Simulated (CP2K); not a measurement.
**CH3FOSSi (SMILES FC1(S)O[SiH2]1): AM1**

What is the energy difference between two shapes of CH3FOSSi at AM1? 

The calculation is run with CP2K 2026.2.

### 1 The structure to begin with

CH3FOSSi has 8 atoms, charge 0, and is taken as a singlet. As SMILES, `FC1(S)O[SiH2]1`. The coordinates come from a GFN2-xTB relaxation. This is one conformer, not always the lowest.

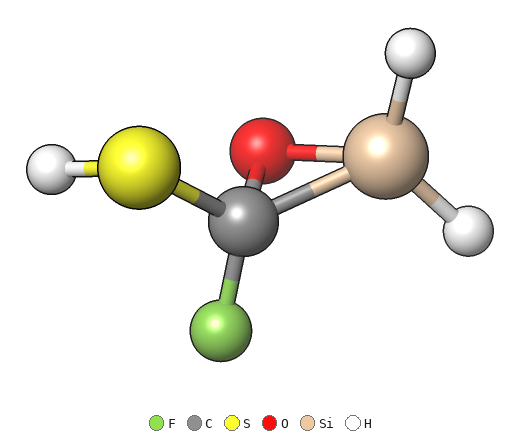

The structure, seen from a chosen angle (fluorine green, carbon grey, sulfur yellow, oxygen red, silicon light orange, hydrogen white).

### 2 Energy and gradient at AM1

Input file molecule.xyz:

```xyz
8

F      0.910310    -0.961390     1.262330
C      0.285520    -0.042810     0.478800
S      0.198170     1.561440     1.263800
O     -0.965770    -0.543180     0.009990
Si    -0.003670    -0.369470    -1.330140
H     -0.606860     1.192030     2.261500
H      0.522900    -1.620620    -1.817300
H     -0.340600     0.783990    -2.128990
```

Input file calc.inp:

```
&GLOBAL
   PROJECT_NAME calc
   RUN_TYPE ENERGY_FORCE
   PRINT_LEVEL MEDIUM
&END

&FORCE_EVAL
   METHOD QS
   &DFT
      &QS
         METHOD AM1
         EPS_DEFAULT 1.0E-10
         &SE
            &COULOMB
               CUTOFF [angstrom] 50
               RC_RANGE [angstrom] 0
            &END
            &EXCHANGE
               CUTOFF [angstrom] 50
               RC_RANGE [angstrom] 0
            &END
         &END
      &END
      &POISSON
         PERIODIC NONE
         POISSON_SOLVER ANALYTIC
      &END
      &SCF
         SCF_GUESS ATOMIC
         EPS_SCF 1.0E-06
         MAX_SCF 40
         &OT
            MINIMIZER DIIS
            PRECONDITIONER FULL_ALL
         &END
         &OUTER_SCF
            EPS_SCF 1.0E-06
            MAX_SCF 5
         &END
      &END
      &PRINT
         &MOMENTS
            PERIODIC F
            REFERENCE COM
            MAX_MOMENT 1
         &END
         &MO_CUBES
            NLUMO 1
            NHOMO -1
            WRITE_CUBE F
         &END
         &HIRSHFELD OFF
         &END
      &END
   &END
   &SUBSYS
      &CELL
         ABC 17.9 19.2 20.4
         PERIODIC NONE
      &END
      &TOPOLOGY
         COORD_FILE_NAME molecule.xyz
         COORD_FILE_FORMAT XYZ
         &CENTER_COORDINATES
         &END
      &END
   &END
   &PRINT
      &FORCES ON
      &END
   &END
&END
```

Run with:

```
OMP_NUM_THREADS=1 cp2k.psmp calc.inp > calc.out
```

Standard output:

```text
CP2K| version string:                                       CP2K version 2026.2
 CP2K| Input file name                                                  calc.inp

 GLOBAL| Basis set file name                                           BASIS_SET
 GLOBAL| Potential file name                                           POTENTIAL
 GLOBAL| Coordinate file name                                       molecule.xyz
 GLOBAL| Method name                                                        CP2K
 GLOBAL| Project name                                                       calc
 GLOBAL| Run type                                                   ENERGY_FORCE
 GLOBAL| FFT library                                                       FFTW3
 GLOBAL| Diagonalization library                                       ScaLAPACK
 GLOBAL| Global print level                                               MEDIUM
 GLOBAL| Total number of message passing processes                             1
 GLOBAL| Number of threads for this process                                    1
 GLOBAL| CPU model name                                                  UNKNOWN

 CELL| Volume [angstrom^3]:                                          7011.072000
 CELL| Vector a [angstrom]:      17.900     0.000     0.000   |a| =    17.900000
 CELL| Vector b [angstrom]:       0.000    19.200     0.000   |b| =    19.200000
 CELL| Vector c [angstrom]:       0.000     0.000    20.400   |c| =    20.400000
 CELL| Angle (b,c), alpha [degree]:                                    90.000000
 CELL| Angle (a,c), beta  [degree]:                                    90.000000
 CELL| Angle (a,b), gamma [degree]:                                    90.000000
 CELL| Numerically orthorhombic:                                             YES
 CELL| Periodicity                                                          NONE

 GENERATE|  Preliminary Number of Bonds generated:                             0
 GENERATE|  Achieved consistency in connectivity generation.

                                   2008 - 2015

 SEMIEMPIRICAL|                             Coulomb Integral cutoff/taper values
 SEMIEMPIRICAL| Cutoff [a.u.]                                             94.486
 SEMIEMPIRICAL| Taper  [a.u.]                                             94.486
 SEMIEMPIRICAL| Range  [a.u.]                                              0.000

 SEMIEMPIRICAL|                            Exchange Integral cutoff/taper values
 SEMIEMPIRICAL| Cutoff [a.u.]                                             94.486
 SEMIEMPIRICAL| Taper  [a.u.]                                             94.486
 SEMIEMPIRICAL| Range  [a.u.]                                              0.000

 ATOMIC KIND INFORMATION

  1. Atomic kind: F                                     Number of atoms:       1

     Orbital Basis Set                                           Fluorine_STO-6G

       Number of orbital shell sets:                                           2
       Number of orbital shells:                                               2
       Number of primitive Cartesian functions:                               12
       Number of Cartesian basis functions:                                    4
       Number of spherical basis functions:                                    4
       Norm type:                                                              2

     AE Potential information for                                       Fluorine
       Gaussian exponent of the core charge distribution:               3.858025
       Electronic configuration (s p d ...):                       2   5   0   0

  2. Atomic kind: C                                     Number of atoms:       1

     Orbital Basis Set                                             Carbon_STO-6G

       Number of orbital shell sets:                                           2
       Number of orbital shells:                                               2
       Number of primitive Cartesian functions:                               12
       Number of Cartesian basis functions:                                    4
       Number of spherical basis functions:                                    4
       Norm type:                                                              2

     AE Potential information for                                         Carbon
       Gaussian exponent of the core charge distribution:               3.373250
       Electronic configuration (s p d ...):                       2   2   0   0

  3. Atomic kind: S                                     Number of atoms:       1

     Orbital Basis Set                                             Sulfur_STO-6G

       Number of orbital shell sets:                                           2
       Number of orbital shells:                                               2
       Number of primitive Cartesian functions:                               12
       Number of Cartesian basis functions:                                    4
       Number of spherical basis functions:                                    4
       Norm type:                                                              2

     AE Potential information for                                         Sulfur
       Gaussian exponent of the core charge distribution:               1.922338
       Electronic configuration (s p d ...):                       2   4   0   0

  4. Atomic kind: O                                     Number of atoms:       1

     Orbital Basis Set                                             Oxygen_STO-6G

[... 117 lines left out ...]
  eps_taylor     :   0.10000E-15                  max_taylor     :             4
  ----------------------------------- OT ---------------------------------------

  Step     Update method      Time    Convergence         Total energy    Change
  ------------------------------------------------------------------------------
     1 OT DIIS     0.15E+00    0.0     0.33561921       -40.7734798321 -4.08E+01
     2 OT DIIS     0.15E+00    0.0     0.19009659       -43.5268758229 -2.75E+00
     3 OT DIIS     0.15E+00    0.0     0.12009293       -44.4811911333 -9.54E-01
[... 36 lines of this table left out ...]
    40 OT DIIS     0.15E+00    0.0     0.00839542       -45.7434961550 -2.87E-03

  Leaving inner SCF loop after reaching    40 steps.

  Core-core repulsion energy [eV]:                           2182.44475976594686
  Core Hamiltonian energy [eV]:                             -2024.09673532343368
  Two-electron integral energy [eV]:                        -2806.18371451633220
  Electronic energy [eV]:                                   -3427.18859258159955

  Total energy [eV]:                                        -1244.74383281565315

  Atomic reference energy [eV]:                              1249.29915484997468
  Heat of formation [kcal/mol]:                               105.04822998513163

  outer SCF iter =    1 RMS gradient =   0.84E-02 energy =        -45.7434961550

  ----------------------------------- OT ---------------------------------------
  Minimizer      : DIIS                : direct inversion
                                         in the iterative subspace
                                         using   7 DIIS vectors
                                         safer DIIS on
  Preconditioner : FULL_ALL            : diagonalization, state selective
  Precond_solver : DEFAULT
  stepsize       :    0.15000000                  energy_gap     :    0.08000000
  eps_taylor     :   0.10000E-15                  max_taylor     :             4
  ----------------------------------- OT ---------------------------------------

  Step     Update method      Time    Convergence         Total energy    Change
  ------------------------------------------------------------------------------
     1 OT DIIS     0.15E+00    0.0     0.01739017       -45.7462002100 -2.70E-03
     2 OT DIIS     0.15E+00    0.0     0.01795113       -45.7616405551 -1.54E-02
     3 OT SD       0.15E+00    0.0     0.01879882       -45.7659155723 -4.28E-03
[... 19 lines of this table left out ...]
    23 OT DIIS     0.15E+00    0.0     0.00000048       -45.9918958253 -2.43E-10

  *** SCF run converged in    23 steps ***

  Core-core repulsion energy [eV]:                           2182.44475976594686
  Core Hamiltonian energy [eV]:                             -2047.21210643372524
  Two-electron integral energy [eV]:                        -2773.47156985044239
  Electronic energy [eV]:                                   -3433.94789135894644

  Total energy [eV]:                                        -1251.50313159299958

  Atomic reference energy [eV]:                              1249.29915484997468
  Heat of formation [kcal/mol]:                               -50.82491512976638

  outer SCF iter =    2 RMS gradient =   0.48E-06 energy =        -45.9918958253
  outer SCF loop converged in   2 iterations or   63 steps

 POPULATION ANALYSIS

  # Atom   Element   Kind        Atomic population                    Net charge
       1      F         1                 7.119630                     -0.119630
       2      C         2                 4.188757                     -0.188757
       3      S         3                 5.991940                      0.008060
[... 4 lines of this table left out ...]
       8      H         6                 1.179851                     -0.179851
 # Total charge                          30.000000                      0.000000

 SE_DIPOLE| Dipole type                                             non-periodic
 SE_DIPOLE| Moment [a.u.]          -0.10314636       0.09193444       1.09375084
 SE_DIPOLE| Moment [Debye]         -0.26217187       0.23367400       2.78003708
 SE_DIPOLE| Derivative [a.u.]       0.00000000       0.00000000       0.00000000

 *** WARNING in qs_scf_post_se.F:140 :: Printing of MO cube files not ***
 *** implemented for Semi-Empirical method.                           ***

 ENERGY| Total FORCE_EVAL ( QS ) energy [hartree]            -45.991895825318338

 FORCES| Atomic forces [hartree/bohr]
 FORCES|   Atom     x               y               z               |f|
 FORCES|      1 -9.00014599E-03 -9.10174744E-03 -4.66579730E-03   1.36240265E-02
 FORCES|      2  3.88551576E-03  1.48558521E-02 -2.92863983E-03   1.56323545E-02
 FORCES|      3 -4.76016049E-03 -9.68929739E-03 -5.74909839E-03   1.22308521E-02
[... 5 lines of this table left out ...]
 FORCES| Sum    -5.27355937E-16  1.19348975E-15 -2.22044605E-16
 FORCES| Total atomic force                                       1.32356559E-15

 MEMORY| Estimated peak process memory [MiB]                                 139

 -------------------------------------------------------------------------------
 ----                             MULTIGRID INFO                            ----
 -------------------------------------------------------------------------------
 total grid count     :          4422              cutoff [a.u.]            1.00

 -------------------------------------------------------------------------------
 -                                                                             -
 -                                T I M I N G                                  -
 -                                                                             -
 -------------------------------------------------------------------------------
 SUBROUTINE                       CALLS  ASD         SELF TIME        TOTAL TIME
                                MAXIMUM       AVERAGE  MAXIMUM  AVERAGE  MAXIMUM
 CP2K                                 1  1.0    0.003    0.003    0.523    0.523
 qs_forces                            1  2.0    0.000    0.000    0.514    0.514
 qs_energies                          1  3.0    0.000    0.000    0.512    0.512
 scf_env_do_scf                       1  4.0    0.000    0.000    0.510    0.510
 scf_env_do_scf_inner_loop           63  5.0    0.004    0.004    0.500    0.500
 qs_scf_new_mos                      63  6.0    0.000    0.000    0.454    0.454
 qs_scf_loop_do_ot                   63  7.0    0.000    0.000    0.454    0.454
 ot_scf_mini                         63  8.0    0.000    0.000    0.433    0.433
 dbcsr_multiply_generic            1404 11.3    0.024    0.024    0.393    0.393
 ot_mini                             63  9.0    0.000    0.000    0.301    0.301
 qs_ot_get_derivative                63 10.0    0.000    0.000    0.234    0.234
 qs_ot_get_derivative_diag           60 11.0    0.001    0.001    0.173    0.173
 make_m2s                          2808 12.3    0.011    0.011    0.161    0.161
 multiply_cannon                   1404 12.3    0.069    0.069    0.113    0.113
 qs_ot_get_p                         65  8.9    0.000    0.000    0.097    0.097
 -------------------------------------------------------------------------------

 -------------------------------------------------------------------------------
```

It took 0.76 s on 1 thread of Arm Neoverse V1, shared host.

(Continued in part 2 of 2.)
